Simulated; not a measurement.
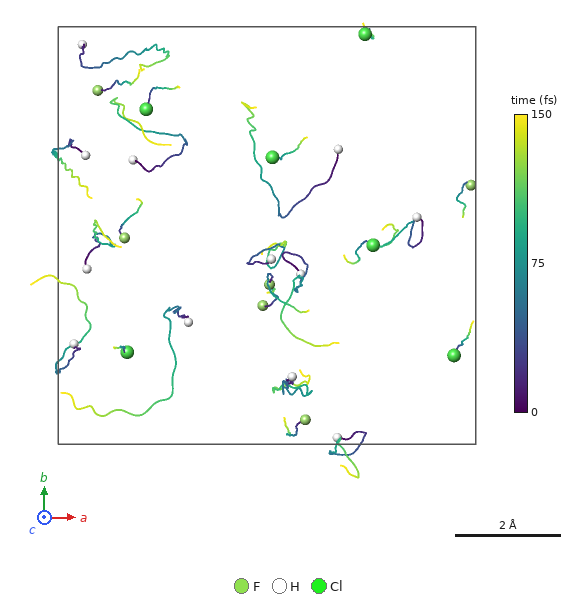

Molecular dynamics of a periodic cell with 6 HF + 6 HCl at 1.103 g/cm³, 150 fs long. Lines trace each atom's path, coloured by time; spheres stand at the starting positions. Seen along the c axis in the simulation cell.

Theory: DFT PBE, scalar-relativistic, plane waves, PAW. Run with plane-wave cutoff 420 eV; k-point mesh 1 × 1 × 1; Fermi-Dirac smearing 0.05 eV; Langevin thermostat (NVT); set temperature 700 K; time step 0.5 fs; friction 0.02 per fs.

Input file:
```yaml
crystal:
  lattice:
    - [7.98957, 0.0, 0.0]
    - [0.0, 7.98957, 0.0]
    - [0.0, 0.0, 7.98957]
  atoms:
    - { symbol: F, position: [0.48980691, 0.33215711, 0.20147288] }
    - { symbol: H, position: [0.51039816, 0.44317449, 0.15961845] }
    - { symbol: F, position: [-0.01149107, 0.62046431, 0.75754211] }
    - { symbol: H, position: [0.06522358, 0.69193618, 0.69679084] }
    - { symbol: F, position: [0.50566186, 0.38274913, 0.77501212] }
    - { symbol: H, position: [0.5805036, 0.40705908, 0.6841453] }
    - { symbol: F, position: [0.15834121, 0.49417919, 0.28837663] }
    - { symbol: H, position: [0.06841698, 0.41956822, 0.25692731] }
    - { symbol: F, position: [0.59153819, 0.0584335, 0.34509714] }
    - { symbol: H, position: [0.56015349, 0.16158866, 0.29405958] }
    - { symbol: F, position: [0.09444434, 0.84750958, 0.06328542] }
    - { symbol: H, position: [0.05725431, 0.95751869, 0.08570155] }
    - { symbol: Cl, position: [0.16480715, 0.2203765, 0.72765722] }
    - { symbol: H, position: [0.31162847, 0.29213211, 0.75243541] }
    - { symbol: Cl, position: [0.94776514, 0.21253131, 0.09910313] }
    - { symbol: H, position: [1.03739229, 0.24037217, -0.03850215] }
    - { symbol: Cl, position: [0.73467001, 0.98217752, 0.70639479] }
    - { symbol: H, position: [0.66805678, 1.01596664, 0.5607678] }
    - { symbol: Cl, position: [0.21046014, 0.80236526, 0.52161305] }
    - { symbol: H, position: [0.17876163, 0.68085249, 0.41608215] }
    - { symbol: Cl, position: [0.51269778, 0.68710929, 0.07796115] }
    - { symbol: H, position: [0.67058011, 0.70639155, 0.04650777] }
    - { symbol: Cl, position: [0.75397491, 0.47665062, 0.50869303] }
    - { symbol: H, position: [0.85871451, 0.54363499, 0.62036211] }
basis:
  ecutwfc: 420.0
kpoints:
  mp_grid: { grid: [1, 1, 1] }
hamiltonian:
  xc: pbe
scf:
  occupations: { method: fermi_dirac, width: 0.05 }
  lower_state_search: "off"
md:
  timestep: 0.5
  n_steps: 300
  ensemble: nvt_langevin
  temperature: 700.0
  initial_velocities: maxwell_boltzmann
  seed: 483193
  friction: 0.02
```

Command:
```bash
dft run input.yaml --threads 1 --pin off --max-ram 3072MiB --backend cpu --events-out ev --progress --plain --runs-dir out
```

**What do the traces tell about the motion?**

Root-mean-square distances from the starting positions over the second half, with the common drift of all atoms taken out: H 1.14 Å, F 0.71 Å, Cl 0.47 Å. The heavy atoms stay within a fraction of a molecule's size of their starting places, while the hydrogen atoms travel further, as molecules turn; so short a run doesn't tell a liquid from a solid. Over the second half the temperature averages 696 K (spread ±72 K). The potential energy still changes at the end, so equilibrium isn't shown. The potential energy in the second half lies on average 70.1 meV per atom above the first frame.

Limits of the set-up: the periodic images lie only 8.0 Å apart, so the values are limited by the cell's size.

Cost: 5 min on 1 thread of AMD EPYC 9R45 96-Core Processor (Zen 5), with other jobs on the host, peak memory 0.53 GiB.
